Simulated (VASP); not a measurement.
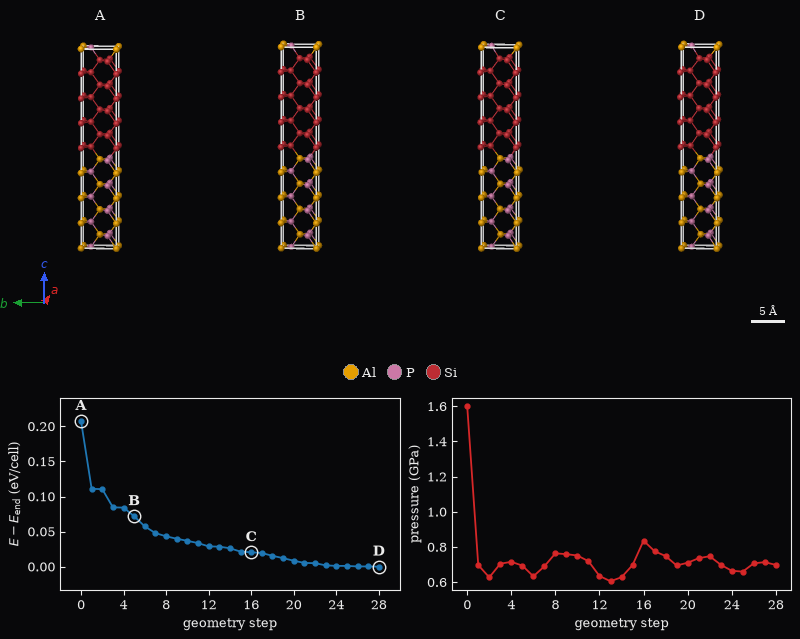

Frames of a relaxation of an interface cell of composition AlSi₂P, marked on the history of the run. The picture is a ball-and-stick view of the cell of the calculation, seen from a free direction.

The run lets cell and atoms move.

The calculation used Kohn-Sham DFT of a periodic cell, PBE, VASP PAW PBE potentials, recommended (VASP 6.6.1).

The input:
```
SYSTEM = AlSi2P
ALGO = Fast
EDIFF = 1E-6
EDIFFG = -0.02
ENCUT = 600
GGA = PE
IBRION = 2
ISIF = 3
ISMEAR = 0
KPAR = 8
LASPH = .TRUE.
LATTICE_CONSTRAINTS = .FALSE. .FALSE. .TRUE.
LCHARG = .FALSE.
LREAL = .FALSE.
LWAVE = .FALSE.
NELM = 60
NSW = 60
PREC = Accurate
SIGMA = 0.05
```

Run as
```bash
cat potpaw_PBE.64/Al/POTCAR potpaw_PBE.64/P/POTCAR potpaw_PBE.64/Si/POTCAR > POTCAR
mpirun -np 8 vasp_std > vasp.out
```

> What happens along the run?

A P atom moves most relative to the cell: 0.13 Å roughly along −b. Largest moves by element: P 0.13 Å, Si 0.13 Å, Al 0.12 Å. The volume changes by +0.9 %, with a unchanged at 3.860 Å, b unchanged at 5.458 Å, c 30.877 → 31.171 Å (+0.9 %). Near-neighbour distances that change, for instance: Al–Si 2.354 → 2.455 Å, Al–Si 2.373 → 2.454 Å, P–Si 2.373 → 2.300 Å, P–Si 2.354 → 2.302 Å. Bond angles that change, for instance: Al–P–Si 109.5° → 113.3°, Al–P–Si 109.8° → 113.2°, Al–P–Al 109.8° → 112.6°. After 28 geometry steps the energy has fallen by 0.208 eV per cell of the calculation. The largest force component goes from 0.62 to 0.014 eV/Å. Pressure: 1.60 GPa at the start and 0.70 GPa at the end. From step 0 to 5: a P atom moves most (0.07 Å), volume +1.0 %, energy −0.136 eV per cell of the calculation. From step 5 to 16: Al atoms move most (0.10 Å), volume −0.2 %, energy −51.3 meV per cell of the calculation. From step 16 to 28: Al atoms move most (0.07 Å), volume +0.2 %, energy −20.5 meV per cell of the calculation.

```csv
step,"E − E(0), meV/atom","largest force component, eV/Å","pressure, GPa","volume, Å³/atom"
0,0.00,0.6158,1.60,20.328
1,-3.02,0.3490,0.70,20.526
2,-3.03,0.3299,0.63,20.543
3,-3.84,0.1467,0.70,20.522
4,-3.85,0.1641,0.72,20.520
5,-4.24,0.1287,0.69,20.525
6,-4.69,0.1741,0.63,20.539
7,-4.99,0.0910,0.69,20.525
8,-5.13,0.0805,0.76,20.507
9,-5.24,0.0524,0.76,20.508
10,-5.33,0.0708,0.75,20.509
11,-5.43,0.0632,0.72,20.516
12,-5.58,0.0813,0.64,20.535
13,-5.59,0.1127,0.61,20.542
14,-5.66,0.1032,0.63,20.537
15,-5.82,0.0839,0.70,20.521
16,-5.84,0.1404,0.84,20.488
17,-5.88,0.0967,0.78,20.502
18,-6.00,0.0760,0.75,20.509
19,-6.10,0.1087,0.70,20.522
20,-6.22,0.0713,0.71,20.518
21,-6.32,0.0691,0.74,20.512
22,-6.33,0.0761,0.75,20.510
23,-6.43,0.0425,0.70,20.521
24,-6.45,0.0354,0.66,20.529
25,-6.45,0.0373,0.66,20.530
26,-6.47,0.0280,0.71,20.519
27,-6.47,0.0287,0.71,20.517
28,-6.49,0.0141,0.70,20.521
```

Time and hardware: the PBE cell relaxation behind this (32 atoms in its input) needed 92 min of wall time on 8 MPI ranks of Intel Xeon Platinum 8488C (Sapphire Rapids). The host was shared, so the time is rough.
